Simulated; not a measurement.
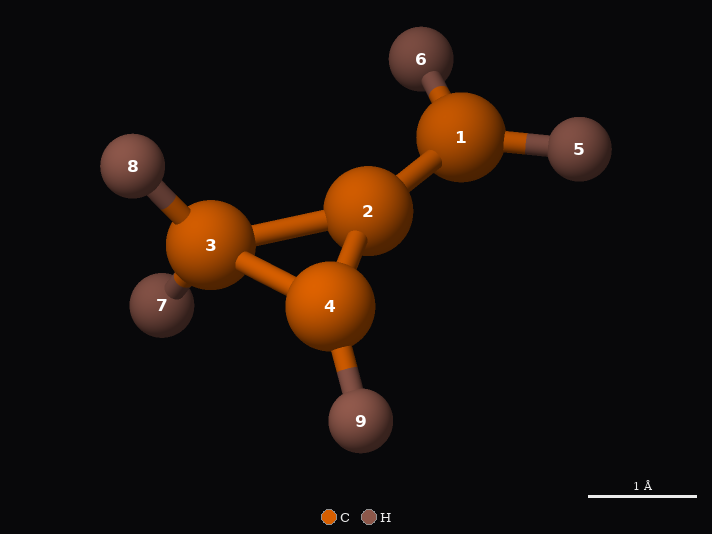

Numbered structure. Charge −1, singlet. Computed geometry: PBE-D4/def2-SVPD optimisation. No frequency run is at hand to confirm it as a minimum.

Estimate the angles C2–C1–H5, C2–C1–H6, C1–C2–C3, C1–C2–C4, C3–C2–C4, C2–C3–C4, C2–C3–H7, C2–C3–H8, C4–C3–H7, C4–C3–H8, C2–C4–C3, C2–C4–H9, C3–C4–H9.

```csv
angle,degrees
C2–C1–H5,121.6
C2–C1–H6,121.2
C1–C2–C3,140.5
C1–C2–C4,155.7
C3–C2–C4,63.5
C2–C3–C4,54.8
C2–C3–H7,115.4
C2–C3–H8,122.0
C4–C3–H7,123.3
C4–C3–H8,119.8
C2–C4–C3,61.8
C2–C4–H9,128.2
C3–C4–H9,127.0
```

A run of the calculation behind this (9 atoms in its input) took 17 s of wall time on 2 threads of AMD EPYC 7R32. The host was shared with other jobs. The program was a development build.
